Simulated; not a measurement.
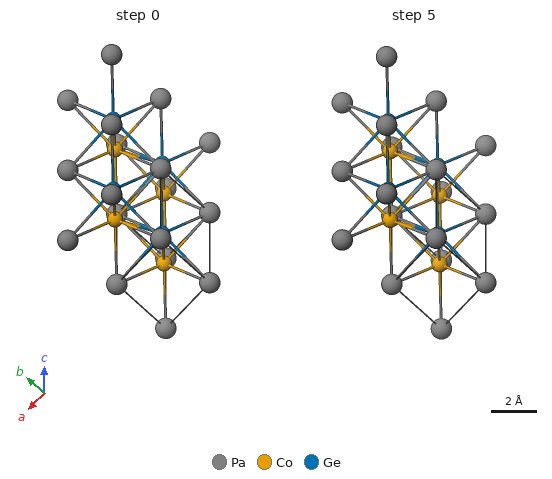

The structure of a crystal of PaCoGe (built on the BaPtSb type) (coarse preliminary run) before (left) and after (right) a relaxation, at one scale.

A ball-and-stick model of the cell of the calculation, repeated 1 × 2 × 2 with one cell outlined, seen from a free direction.

Case: volume 18.915 Å^3/atom.

Method: DFT LDA, scalar-relativistic, plane waves, PAW. (plane-wave cutoff 420 eV; k-point mesh 6 × 6 × 4; occupations gaussian; smearing width 0.05 eV; collinear spin; cell relaxed at fixed volume; force threshold 0.04 eV/Å; at most 40 steps)

**Summarise the run.**

No atom moves by more than 0.005 Å relative to the cell. The drawn cell changes at constant volume: a = b 4.165 → 4.209 Å (+1.1 %), c 3.777 → 3.698 Å (−2.1 %). Near-neighbour distances that change, for instance: Co–Ge 2.405 → 2.430 Å. The space group stays P-6m2 (No. 187). Over 3 accepted moves (5 points after the start) the energy falls by 1.8 meV per atom. All forces vanish by symmetry, so only the cell relaxes. Pressure: −13.83 GPa at the start and −14.58 GPa at the end. The line search rejected the trial step at point 3 of the run. At 1 point the geometry stayed and the basis and grid were re-selected for the new cell (energy shift of less than 0.05 meV per atom at most each time). The program noted that the starting moments weren't kept. The run took of the order of 2.2 core-minutes on a shared host.

Limits of the set-up: the k-point mesh is coarse for a cell with partly filled bands.
